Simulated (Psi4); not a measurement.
**Run report: NaRb, single-point calculation**

System: NaRb, SMILES [Na][Rb].
Method: r2SCAN/def2-TZVP, RKS, core potentials def2 (Psi4 1.11).

The geometry comes from this level: GFN2-xTB.

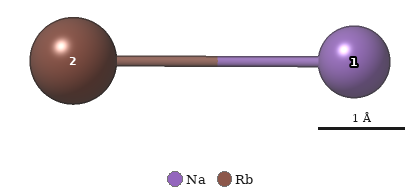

Figure 1. The input geometry (ball-and-stick view, seen on its broad side; atoms are numbered from 1 in the order of the input). Sticks mark near contacts. Bond lengths as drawn: Na–Rb 3.28 Å.

## Input file (input.dat)
```
memory 1600 mb

molecule {
  0 1
  Na     0.000000     0.000000     0.000000
  Rb     0.000000     0.000000     3.278080
  symmetry c1
}

set {
  basis    def2-TZVP
  scf_type df
  guess    gwh
}

energy('r2scan')
print_variables()
```

Launched with:
```bash
psi4 -n 1 input.dat output.dat
```

## The program's output
```
Psi4 1.11 release

   => Loading Basis Set <=

    Name: DEF2-TZVP
    Role: ORBITAL
    Keyword: BASIS

    !!!  WARNING: ECP capability is in beta. Please check occupations closely.  !!!

         ---------------------------------------------------------
                                   SCF
                              RKS Reference
                        1 Threads,   1525 MiB Core
         ---------------------------------------------------------

  ==> Geometry <==

    Molecular point group: c1
    Full point group: C_inf_v

    Geometry (in Angstrom), charge = 0, multiplicity = 1:

       Center              X                  Y                   Z               Mass
    ------------   -----------------  -----------------  -----------------  -----------------
         NA           0.000000000000     0.000000000000    -2.579644281624    22.989769282000
         RB           0.000000000000     0.000000000000     0.698435718376    84.911789737900

  Running in c1 symmetry.

  Rotational constants: A = ************  B =      0.08671  C =      0.08671 [cm^-1]
  Rotational constants: A = ************  B =   2599.58017  C =   2599.58017 [MHz]
  Nuclear repulsion =   15.981472037390789

  Charge       = 0
  Multiplicity = 1
  Electrons    = 20
  Nalpha       = 10
  Nbeta        = 10

  ==> Algorithm <==

  SCF Algorithm Type is DF.
  DIIS enabled.
  MOM disabled.
  Fractional occupation disabled.
  Guess Type is GWH.
  Energy threshold   = 1.00e-06
  Density threshold  = 1.00e-06
  Integral threshold = 1.00e-12

  ==> Primary Basis <==

  Basis Set: DEF2-TZVP
    Blend: DEF2-TZVP
    Number of shells: 25
    Number of basis functions: 65
    Number of Cartesian functions: 71
    Spherical Harmonics?: true
    Max angular momentum: 2

  Core potential: DEF2-TZVP
    Number of shells: 4
    Number of ECP primitives: 10
    Number of ECP core electrons: 28
    Max angular momentum: 3

  ==> DFT Potential <==

   => LibXC <=

    Version 7.1.2

   => Composite Functional: R2SCAN <=

    r2SCAN Meta-GGA XC Functional  (0.1021/acs.jpclett.0c02405)

    Deriv               =              1
    GGA                 =           TRUE
    Meta                =           TRUE

    Exchange Hybrid     =          FALSE
    MP2 Hybrid          =          FALSE

   => Exchange Functionals <=

    1.0000   XC_MGGA_X_R2SCAN

   => Correlation Functionals <=

    1.0000   XC_MGGA_C_R2SCAN

   => LibXC Density Thresholds  <==

    XC_MGGA_C_R2SCAN:  1.00E-15
    XC_MGGA_X_R2SCAN:  1.00E-11

   => Molecular Quadrature <=

    Radial Scheme          =       TREUTLER
    Pruning Scheme         =           NONE
    Nuclear Scheme         =       TREUTLER

    Blocking Scheme        =         OCTREE
    BS radius alpha        =              1
    Pruning alpha          =              1
    Radial Points          =             75
    Spherical Points       =            302
    Total Points           =          44053
    Total Blocks           =            492
    Max Points             =            255
    Max Functions          =             64
    Weights Tolerance      =       1.00E-15

   => Loading Basis Set <=

    Name: (DEF2-TZVP AUX)
    Role: JKFIT
    Keyword: DF_BASIS_SCF

  ==> Integral Setup <==

  DFHelper Memory: AOs need 0.008 GiB; user supplied 0.952 GiB.
  SCF_SUBTYPE=INCORE selected. In-core MEM_DF algorithm will be used.
  Using in-core AOs.

  ==> MemDFJK: Density-Fitted J/K Matrices <==

    J tasked:                   Yes
    K tasked:                    No
    wK tasked:                   No
    Memory [MiB]:               974
    Algorithm:                 Core
    Schwarz Cutoff:           1E-12
    Mask sparsity (%):       0.9467
    Fitting Condition:        1E-10

   => Auxiliary Basis Set <=

  Basis Set: (DEF2-TZVP AUX)
    Blend: DEF2-UNIVERSAL-JKFIT
    Number of shells: 65
    Number of basis functions: 223
    Number of Cartesian functions: 276
    Spherical Harmonics?: true
    Max angular momentum: 4

  Cached 100.0% of DFT collocation blocks in 0.166 [GiB].

  Minimum eigenvalue in the overlap matrix is 8.3998255637E-04.
  Reciprocal condition number of the overlap matrix is 2.0223686056E-04.
    Using symmetric orthogonalization.

  ==> Pre-Iterations <==

  SCF Guess: Generalized Wolfsberg-Helmholtz applied to core Hamiltonian.

   -------------------------------------------------------
    Irrep   Nso     Nmo     Nalpha   Nbeta   Ndocc  Nsocc
   -------------------------------------------------------
     A         65      65      10      10      10       0
   -------------------------------------------------------
    Total      65      65      10      10      10       0
   -------------------------------------------------------

  ==> Iterations <==

                           Total Energy        Delta E     RMS |[F,P]|

   @DF-RKS iter   1:  -106.02954609712602   -1.06030e+02   3.15748e-01 ADIIS
   @DF-RKS iter   2:  -132.80180681051908   -2.67723e+01   3.51862e-02 DIIS/ADIIS
   @DF-RKS iter   3:  -140.35134774909298   -7.54954e+00   9.25517e-02 DIIS/ADIIS
   @DF-RKS iter   4:  -185.34351634061758   -4.49922e+01   2.53338e-02 DIIS/ADIIS
   @DF-RKS iter   5:  -171.60408740516328    1.37394e+01   3.79128e-02 DIIS/ADIIS
   @DF-RKS iter   6:  -185.95746914575761   -1.43534e+01   1.32745e-02 DIIS/ADIIS
   @DF-RKS iter   7:  -185.91920427232674    3.82649e-02   1.40679e-02 DIIS/ADIIS
   @DF-RKS iter   8:  -185.88824598882451    3.09583e-02   1.56112e-02 DIIS/ADIIS
   @DF-RKS iter   9:  -186.25411321364351   -3.65867e-01   6.72932e-03 DIIS/ADIIS
   @DF-RKS iter  10:  -186.34072886337148   -8.66156e-02   1.28682e-03 DIIS/ADIIS
   @DF-RKS iter  11:  -186.35323976776178   -1.25109e-02   6.97369e-04 DIIS/ADIIS
   @DF-RKS iter  12:  -186.35407231536442   -8.32548e-04   8.85383e-05 DIIS
   @DF-RKS iter  13:  -186.35414192669512   -6.96113e-05   1.94864e-05 DIIS
   @DF-RKS iter  14:  -186.35414555371952   -3.62702e-06   4.15170e-06 DIIS
   @DF-RKS iter  15:  -186.35414568777230   -1.34053e-07   1.90632e-06 DIIS
   @DF-RKS iter  16:  -186.35414570701386   -1.92416e-08   1.79127e-07 DIIS
  Energy and wave function converged.

  ==> Post-Iterations <==

   Electrons on quadrature grid:
      Ntotal   =   19.9999978585 ; deviation = -2.142e-06

    Orbital Energies [Eh]
    ---------------------

    Doubly Occupied:

       1A    -38.213823     2A     -2.141789     3A     -1.231874
       4A     -1.063352     5A     -1.062114     6A     -1.062114
       7A     -0.611302     8A     -0.610599     9A     -0.610599
      10A     -0.101956

    Virtual:

      11A     -0.051255    12A     -0.031148    13A     -0.031148
      14A     -0.002646    15A      0.009182    16A      0.009182
      17A      0.023265    18A      0.028952    19A      0.028957
      20A      0.057067    21A      0.064518    22A      0.064518
      23A      0.071782    24A      0.071782    25A      0.072163
      26A      0.084182    27A      0.093851    28A      0.093857
      29A      0.096774    30A      0.096774    31A      0.121631
      32A      0.142502    33A      0.205633    34A      0.205643
      35A      0.209325    36A      0.209325    37A      0.225305
      38A      0.258537    39A      0.258537    40A      0.301914
      41A      0.327803    42A      0.327853    43A      0.338703
      44A      0.338703    45A      0.407664    46A      0.568143
      47A      0.568143    48A      0.624242    49A      0.751577
      50A      1.087020    51A      1.087025    52A      1.117170
      53A      1.117170    54A      1.146468    55A      1.254673
      56A      1.254673    57A      1.323368    58A      3.568053
      59A      5.716430    60A      5.716467    61A      5.729883
      62A      5.729883    63A      5.747146    64A     13.103224
      65A     39.294356

    Final Occupation by Irrep:
              A
    DOCC [    10 ]
    NA   [    10 ]
    NB   [    10 ]

  @DF-RKS Final Energy:  -186.35414570701386

   => Energetics <=

    Nuclear Repulsion Energy =             15.9814720373907893
    One-Electron Energy =                -299.6102981478878746
    Two-Electron Energy =                 115.3899726626529798
    DFT Exchange-Correlation Energy =     -18.1152922591697703
    Empirical Dispersion Energy =           0.0000000000000000
    VV10 Nonlocal Energy =                  0.0000000000000000
    Total Energy =                       -186.3541457070138563

Computation Completed

Properties will be evaluated at   0.000000,   0.000000,   0.000000 [a0]

Properties computed using the SCF density matrix

 Multipole Moments:

 ------------------------------------------------------------------------------------
     Multipole            Electronic (a.u.)      Nuclear  (a.u.)        Total (a.u.)
 ------------------------------------------------------------------------------------

 L = 1.  Multiply by 2.5417464519 to convert [e a0] to [Debye]
 Dipole X            :          0.0000000            0.0000000            0.0000000
 Dipole Y            :         -0.0000000            0.0000000           -0.0000000
 Dipole Z            :         43.0775902          -41.7443631            1.3332271
 Magnitude           :                                                    1.3332271

 ------------------------------------------------------------------------------------

	total time  =          5 seconds =       0.08 minutes

  Variable Map:
  ----------------------------------------------------------------------------
  "CURRENT ENERGY"              =>    -186.354145707014
  "CURRENT REFERENCE ENERGY"    =>    -186.354145707014
  "DD SOLVATION ENERGY"         =>       0.000000000000
  "DFT FUNCTIONAL TOTAL ENERGY" =>    -186.354145707014
  "DFT TOTAL ENERGY"            =>    -186.354145707014
  "DFT VV10 ENERGY"             =>       0.000000000000
  "DFT XC ENERGY"               =>     -18.115292259170
  "GRID ELECTRONS ALPHA"        =>       9.999998929229
  "GRID ELECTRONS BETA"         =>       9.999998929229
  "GRID ELECTRONS TOTAL"        =>      19.999997858458
  "NUCLEAR REPULSION ENERGY"    =>      15.981472037391
  "ONE-ELECTRON ENERGY"         =>    -299.610298147888
  "PCM POLARIZATION ENERGY"     =>       0.000000000000
  "PE ENERGY"                   =>       0.000000000000
  "SCF ITERATION ENERGY"        =>    -186.354145707014
  "SCF ITERATIONS"              =>      16.000000000000
  "SCF TOTAL ENERGY"            =>    -186.354145707014
  "TWO-ELECTRON ENERGY"         =>     115.389972662653
  "XC GRID RADIAL POINTS"       =>      75.000000000000
  "XC GRID SPHERICAL POINTS"    =>     302.000000000000
  "XC GRID TOTAL POINTS"        =>   44053.000000000000

  Array Variable Map:
  ----------------------------------------------------------------------------
  "CURRENT DIPOLE"              =>       0.000000000176 ... 1.333227114215 1 by 3
  "SCF DIPOLE"                  =>       0.000000000176 ... 1.333227114215 1 by 3
  "SCF TOTAL ENERGIES"          =>    -106.029546097126 ... -186.354145707014 1 by 16

    Psi4 run time: 0:00:04.96
```

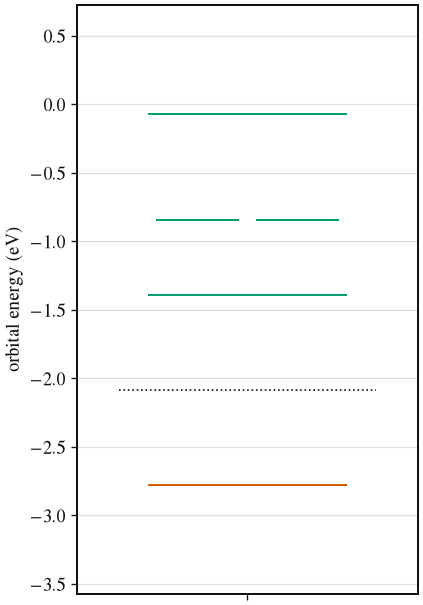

Figure 2. Orbital energies near the frontier; the dotted line parts filled from empty levels, and levels within 0.02 eV of each other stand side by side. Highest filled −2.77 eV, lowest empty −1.39 eV, 1.38 eV apart.

## Results in brief

```tsv
quantity	value
outcome	converged
total energy	−186.354146 hartree
basis functions	65
HOMO	−2.77 eV
LUMO	−1.39 eV
dipole moment	3.39 D
hardware	1 thread of Intel Xeon @ 2.50GHz (Skylake/Cascade Lake), 64 GiB of memory available, shared host
wall time	6.6 s
peak memory	0.37 GiB
```
